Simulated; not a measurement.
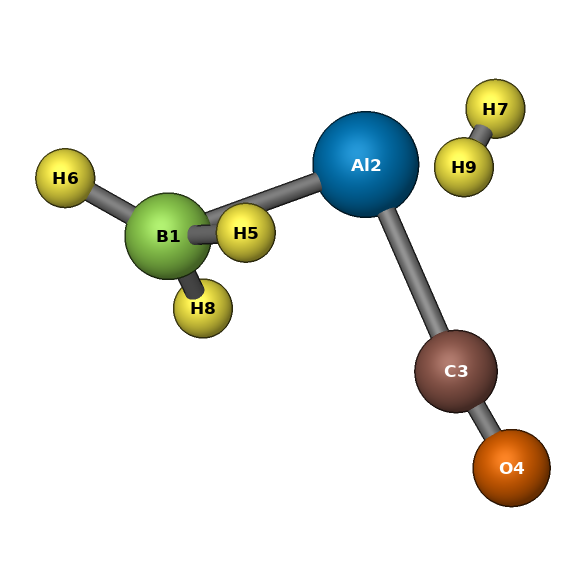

The questions are on Mulliken charges. The species has charge +1 and is a spin singlet. The computed structure is the end point of a PBE0-D4/def2-TZVP optimisation. No frequency run is at hand to confirm it as a minimum. Level of theory: RKS PBE0-D4/def2-TZVP.

List the Mulliken charges.

| atom | value (e) |
| --- | --- |
| B1 | −0.07 |
| Al2 | 0.37 |
| C3 | 0.10 |
| O4 | 0.13 |
| H5 | 0.09 |
| H6 | 0.11 |
| H7 | 0.09 |
| H8 | 0.10 |
| H9 | 0.07 |

Mulliken values depend strongly on the basis set and can even reverse the polarity of a bond.

The PBE0-D4/def2-TZVP run behind this (9 atoms in its input) took 69 s of wall time on 2 threads of Intel Xeon Platinum 8259CL. The host was shared, and the program was a development build.
